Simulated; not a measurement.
# Amorphous TaO₂.₄₂: pair distribution functions

Amorphous TaO₂.₄₂ at 7.46 g/cm³. 82 atoms were held at 3200 K for 0.7 ps with the machine-learned potential MACE-MP-0b2 and cooled to 300 K within 2.7 ps, which gives the atoms little time to settle. After that the atoms were relaxed with PBE in the fixed cell. At this density PBE finds a pressure of 2.3 GPa: the cell would rather grow. g(r) compares the number of pairs at each distance with that of a uniform spread of atoms; distances are smeared by 0.09 Å.

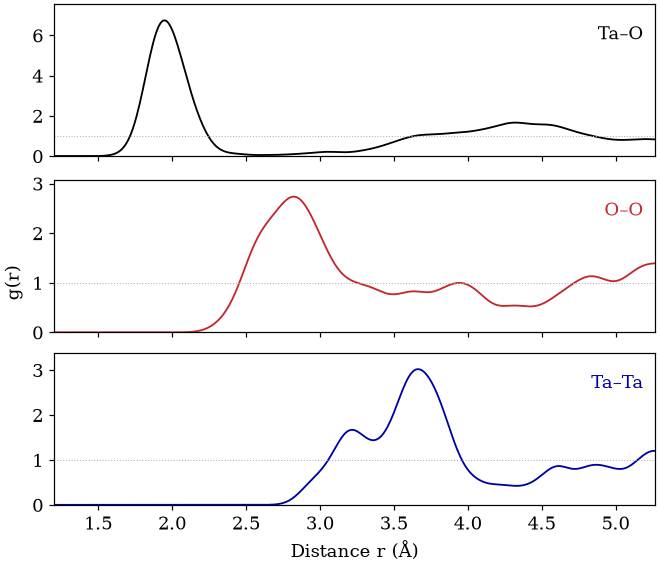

The Ta–O bonds average 2.00 Å, with a spread of 0.11 Å. Any cutoff between 2.43 and 2.66 Å counts the same neighbours: 5.58 for each Ta atom on average. Beyond 5.3 Å, half the width of the box, the cell's own copies would show.

Values given without a source come from calculations.

Cost of the run (relaxation of atoms, PBE, Ta12O29, 82 atoms, k-mesh 1×1×1, cutoff 420 eV): 5.8 min of wall time on 4 threads of Arm Neoverse V1, shared host.
